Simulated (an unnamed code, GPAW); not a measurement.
## Sc2CO2 MXene under honeycomb ZnO, AB: dipole along the normal against field, fitted and tested on a withheld row

System: Sc2CO2 MXene under honeycomb ZnO, AB, 3 O, 2 Sc, 1 C and 1 Zn in the cell. Cell as run: a = 3.216, b = 3.216, c = 25.417 Å, angles 90.0, 90.0, 120.0°, 7 atoms.

Method: unnamed-code plane waves; layer without images along its normal, relaxation of atoms and in-plane cell, with D3(BJ) dispersion; induced dipole against applied field (GPAW 26.7.0 and the unnamed code). Settings shared by all rows: cutoff 500 eV. The layer's cell and atoms come from the relaxation; spin-orbit coupling and temperature are left out.

The table, with one value held back:

```csv
field (V/Å),dipole along the normal (e·Å)
-0.2,-0.0821
-0.1,-0.0392
-0.05,-0.0178
0,0.0032
0.05,0.0251
0.1,?
0.2,0.0893
0.3,0.1321
```

**Question.** Choose a law, fit it, and give the withheld dipole along the normal (field = 0.1 V/Å).

**Law.** In a weak field the induced dipole is proportional to the field, so the points should lie on a straight line whose intercept is the permanent dipole. In symbols, p = c0 + c1 F, with dipole along the normal in e·Å.

**Fit.** Least squares on 7 rows: the means are 0.0285714 for F and 0.0158 for the value; the sums about the means are Sxx = 0.179286 and Sxy = 0.076815. So c1 = Sxy/Sxx = 0.42845 and c0 = 0.0158 − c1 × 0.0285714 = 0.0035586.

```csv
field (V/Å),computed,fit,computed − fit
-0.2,-0.0821,-0.08213,0.00003
-0.1,-0.0392,-0.03929,0.00009
-0.05,-0.0178,-0.01786,0.00006
0,0.0032,0.00356,-0.00036
0.05,0.0251,0.02498,0.00012
0.2,0.0893,0.08925,0.00005
0.3,0.1321,0.13209,0.00001
```

The slope, 0.428 e Å²/V, is the response of the cell; times 14.40 eV Å it is a polarisability volume α of 6.17 Å³. Over the cell's area of 8.956 Å², 4πα/A = 8.66 Å, which in a slab model is d (1 − 1/ε).

**Prediction.** At field = 0.1 V/Å the law predicts 0.04640 e·Å. The computed value is 0.0464 e·Å, within one unit of its last digit of the prediction. The row lies between fitted rows, so this is an interpolation. The miss is of the size of the rounding of the printed values.

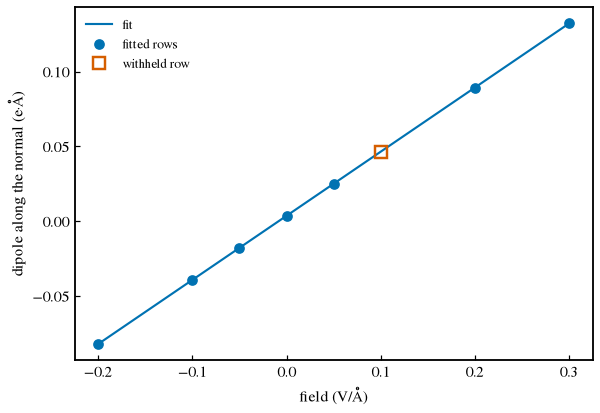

The rows, the fitted law and the withheld row.

Wall times in the study that this comes from, which may hold more runs than are used here (GPAW, whole script, PBE, Sc2ZnCO3, 7 atoms, k-mesh 12×12, cutoff 500 eV): 8 runs, 2.6 to 20 min each, on 1 thread of Arm Neoverse V2, shared host.

[Logs are printed without paths, hosts, clocks, repeated set-up lines and the standing remarks that a program may print on its own settings, such as how far it seeks lower states.]

[Hosts, paths, dates, database ids (printed as entryN), source tags and the programs' standing remarks are cut or masked in the printed files.]
